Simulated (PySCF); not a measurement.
# Run report: C$_{2}$H$_{5}$B, frequency calculation

- system: C$_{2}$H$_{5}$B
- method: RKS PBE0-D4/def2-TZVP, density fitting (PySCF 2.14.0)

The geometry is the reactant side of a reaction. The geometry comes from this level: PBE0-D4/def2-TZVP.

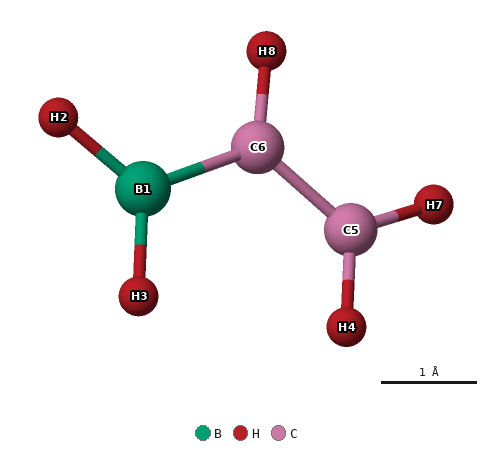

**Figure 1.** The input geometry (ball-and-stick view, seen at a tilt; atoms are numbered from 1 in the order of the input). Bond lengths as drawn: B–C 1.53 Å, B–H 1.20 Å, C–C 1.34 Å and C–H 1.09 Å.

Input:
```python
import json, numpy as np
from pyscf import gto, scf, dft, mp, cc
EV, BOHR = 27.211386245988, 0.529177210903
mol = gto.M(atom="""
B -0.861267 -0.949160 0.115178
H -1.122863 -1.914228 0.772913
H -1.578742 -0.648729 -0.796713
H -0.018166 1.263569 -1.180307
C 0.634281 0.994563 -0.354249
C 0.369649 -0.078795 0.401708
H 1.494300 1.638399 -0.187512
H 1.054393 -0.305830 1.216829
""", basis="def2-tzvp", charge=0, spin=0, max_memory=7225, verbose=0)
def mean_field(mol, dm=None):
    mf = dft.RKS(mol, xc="pbe0").density_fit()
    mf.conv_tol = 1e-9; mf.grids.level = 4
    mf.kernel(dm0=dm)
    if not mf.converged: mf = mf.newton().run(mf.mo_coeff, mf.mo_occ)
    assert mf.converged
    return mf
def d4(mol):
    from pyscf.dispersion.dftd4 import DFTD4Dispersion
    real = gto.M(atom=[(mol.atom_pure_symbol(i), mol.atom_coord(i)) for i in range(8)], unit='B', charge=mol.charge, spin=None, basis='def2-svp', verbose=0)
    r = DFTD4Dispersion(real, xc="pbe0", atm=True).get_dispersion(grad=True); return r["energy"], r["gradient"]
def energy_and_gradient(mol, dm=None):
    mf = mean_field(mol, dm); e, g = d4(mol)
    return mf, (mf.e_tot + e) * EV, (mf.nuc_grad_method().kernel()[:8] + g) * EV / BOHR
out = {}
from pyscf.hessian import thermo
mf = mean_field(mol); n = mol.natm; h = mf.Hessian().kernel(); x0 = mol.atom_coords()
for i in range(n):
    for a in range(3):
        g = []
        for s in (1, -1):
            x = x0.copy(); x[i, a] += s * 0.005; g.append(d4(mol.set_geom_(x, unit='B', inplace=False))[1])
        h[i, :, a, :] += (g[0] - g[1]) / 0.01
for i in range(n): h[i, i] -= h[i].sum(0)  # translational sum rule: the analytic Hessian lacks the grid's response
w = thermo.harmonic_analysis(mol, h, imaginary_freq=False)['freq_wavenumber']; r = w[w > 0] * 1.239842e-4; T = [298.15, 498.15, 698.15, 898.15]
print("Vibrations: " + " ".join(f"{a:.2f}" for a in w) + f" cm⁻¹, zero-point energy {r.sum() / 2:.6f} eV")
A = [r.sum() / 2 + 8.617333e-5 * t * np.log(1 - np.exp(-r / 8.617333e-5 / t)).sum() for t in T]
out.update(energy=(mf.e_tot + d4(mol)[0]) * EV, converged=True, hessian=(h.transpose(0, 2, 1, 3).reshape(3 * n, -1) * EV / BOHR**2).round(5).tolist(), temperatures=T, free_energy=A)
out['s2'] = mf.spin_square()[0]; out['nelec'] = mol.nelec
print(f"Total energy {out['energy']:.6f} eV, <S^2> {out['s2']:.4f}")
json.dump(out, open("out.json", "w"), default=float)
```

Run on 4 threads of Arm Neoverse V1, 23 GiB of memory available, shared host.

Command:
```bash
OMP_NUM_THREADS=4 python run.py
```

Output:
```
Vibrations: 199.27 366.32 552.75 837.73 943.01 1018.26 1042.45 1058.81 1106.95 1242.30 1320.94 1448.47 1660.98 2572.98 2653.47 3130.47 3147.84 3220.08 cm⁻¹, zero-point energy 1.706214 eV
Total energy -2827.753208 eV, <S^2> 0.0000
```

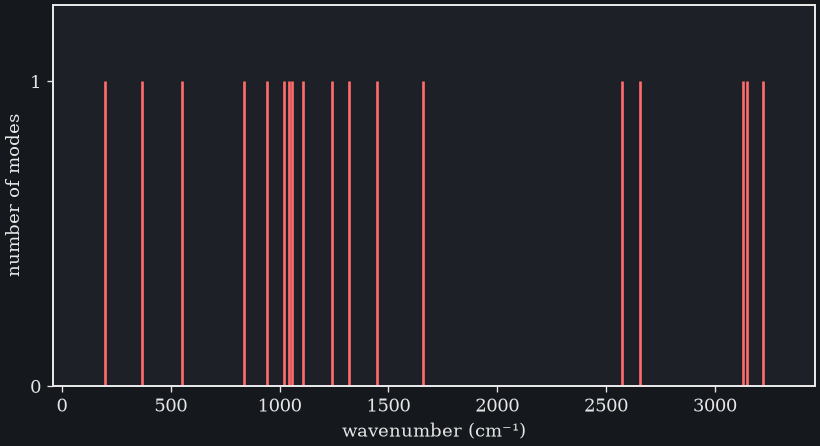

**Figure 2.** Harmonic vibrational wavenumbers from the force constants; neighbouring modes closer than 14 cm⁻¹ are counted in one stick. 18 modes from 199 to 3220 cm⁻¹, none imaginary.

Key numbers:

| quantity | value |
| --- | --- |
| outcome | converged |
| total energy | −2827.7532 eV |
| wall time | 2.7 min (CPU time 9.2 min) |
| peak memory | 1.6 GiB |
